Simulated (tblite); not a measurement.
# Run report: C2H6F2N2W, single-point calculation

C2H6F2N2W (W(NMe)2F2), computed with GFN2-xTB, R-SCC (tblite 0.8.0).

The geometry comes from this level: GFN2-xTB.

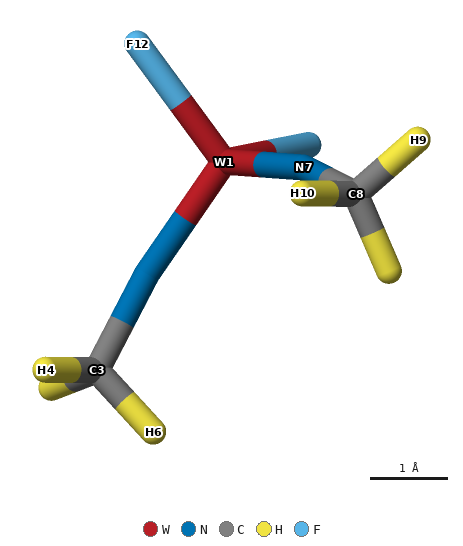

Fig. 1: The input geometry (stick view, seen at a tilt; atoms are numbered from 1 in the order of the input). Sticks mark near contacts.

Summary:

```csv
quantity,value
outcome,converged
total energy,−25.203464 hartree
basis functions,39
largest force,0.029 eV/Å
HOMO,−9.94 eV
LUMO,−8.02 eV
dipole moment,0.66 D
hardware,"1 thread of Intel Xeon @ 2.50GHz (Skylake/Cascade Lake), 16 GiB of memory available, shared host"
peak memory,0.11 GiB
```

Notes:

Settings chosen away from the usual ones: accuracy.

The input (job.py):
```python
"""GFN2-xTB single point"""
import json
import numpy as np
from tblite.interface import Calculator

symbols = ["W", "N", "C", "H", "H", "H", "N", "C", "H", "H", "H", "F", "F"]
numbers = np.array([74, 7, 6, 1, 1, 1, 7, 6, 1, 1, 1, 9, 9])
positions = np.array([
    [-1.117710, -0.005630, -0.786560],
    [-1.152740, -0.021090, 1.002940],
    [-0.861450, -0.033480, 2.397870],
    [-0.421460, 0.923730, 2.700720],
    [-1.769060, -0.196380, 2.991560],
    [-0.146610, -0.832060, 2.631980],
    [0.555210, 0.017470, -1.423960],
    [1.966770, 0.034650, -1.619660],
    [2.223620, -0.117060, -2.675440],
    [2.380330, 0.998650, -1.301740],
    [2.444680, -0.757900, -1.030090],
    [-2.062790, 1.537640, -1.427710],
    [-2.038790, -1.548530, -1.459930],
]) / 0.5291772  # angstrom to bohr

calc = Calculator("GFN2-xTB", numbers, positions, charge=0, uhf=0)
calc.set("accuracy", 0.3)
wfn = calc.singlepoint()

print(f"E(total): {wfn.get('energy'):.8f} Eh")
eps = np.atleast_2d(wfn.get("orbital-energies")) * 27.211386
occ = np.atleast_2d(wfn.get("orbital-occupations"))
filled = occ.sum(axis=0) if eps.shape[0] == 1 else occ[0]
homo = np.nonzero(filled > 0.5)[0].max()
print("  MO   occupation   energy/eV")
for i in range(max(0, homo - 4), min(eps.shape[1], homo + 5)):
    print(f"{i + 1:4d} {filled[i]:10.4f} {eps[0, i]:12.4f}")
mu = wfn.get("dipole") * 2.541746
print(f"|mu|: {np.linalg.norm(mu):.4f} D, components " + " ".join(f"{c:.4f}" for c in mu))
q = wfn.get("charges")
print("Charges:", " ".join(f"{s}{i + 1}={c:+.4f}" for i, (s, c) in enumerate(zip(symbols, q))))
out = {k: np.asarray(wfn.get(k)).tolist() for k in ("energy", "gradient", "charges", "dipole", "orbital-energies", "orbital-occupations")}
out.update(symbols=symbols, positions=(positions * 0.529177210903).tolist())
json.dump(out, open("results.json", "w"))
```

Command:
```bash
python job.py
```

The program's output:
```
------------------------------------------------------------
  cycle        total energy    energy error   density error
------------------------------------------------------------
      1     -23.87270134913  -2.4050769E+01   4.2303578E-01
      2     -12.71102442104   1.1161677E+01   1.3031928E+00
      3     -25.08065773738  -1.2369633E+01   2.5770837E-01
      4     -24.02125173580   1.0594060E+00   2.7093178E-01
      5     -25.05127939457  -1.0300277E+00   1.1080234E-01
      6     -25.12423630221  -7.2956908E-02   8.2825500E-02
      7     -25.18198842831  -5.7752126E-02   4.4626484E-02
      8     -25.19070905718  -8.7206289E-03   3.9243042E-02
      9     -25.19259373364  -1.8846765E-03   3.0074422E-02
     10     -25.19584460351  -3.2508699E-03   2.3174139E-02
     11     -25.19795102271  -2.1064192E-03   1.9340523E-02
     12     -25.20322440670  -5.2733840E-03   5.8187622E-03
     13     -25.20345771493  -2.3330823E-04   1.6060586E-03
     14     -25.20343155097   2.6163960E-05   2.2453605E-03
     15     -25.20339565793   3.5893042E-05   2.3306683E-03
     16     -25.20346321846  -6.7560533E-05   4.2519341E-04
     17     -25.20346406639  -8.4793409E-07   5.1369045E-05
     18     -25.20346402732   3.9074287E-08   5.6801124E-05
     19     -25.20346408245  -5.5129860E-08   7.6562660E-06
     20     -25.20346408317  -7.2081363E-10   2.1994017E-06
------------------------------------------------------------

 total:                                   0.014 sec
E(total): -25.20346408 Eh
  MO   occupation   energy/eV
  18     2.0000     -12.5403
  19     2.0000     -10.6781
  20     2.0000     -10.5118
  21     2.0000     -10.3849
  22     2.0000      -9.9450
  23     0.0000      -8.0232
  24     0.0000      -6.7697
  25     0.0000      -6.1909
  26     0.0000      -5.4107
|mu|: 0.6646 D, components 0.5405 0.0212 0.3862
Charges: W1=+0.9041 N2=-0.3431 C3=-0.0123 H4=+0.0687 H5=+0.0578 H6=+0.0677 N7=-0.3431 C8=-0.0123 H9=+0.0578 H10=+0.0688 H11=+0.0675 F12=-0.2907 F13=-0.2909
```

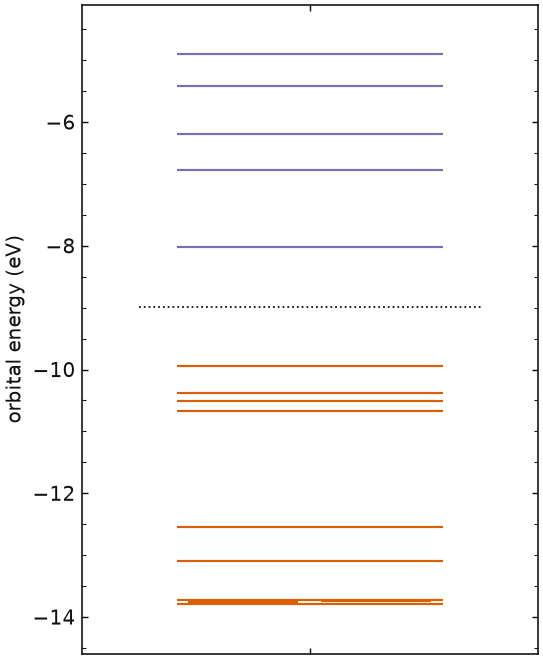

Fig. 2: Orbital energies near the frontier; the dotted line parts filled from empty levels, and levels within 0.02 eV of each other stand side by side. Highest filled −9.94 eV, lowest empty −8.02 eV, 1.92 eV apart.

Time and hardware: the tblite run behind this (13 atoms in its input) took 0.16 s on one thread of Intel Xeon Platinum 8259CL (Skylake/Cascade Lake). The machine was shared, so the time is rough.
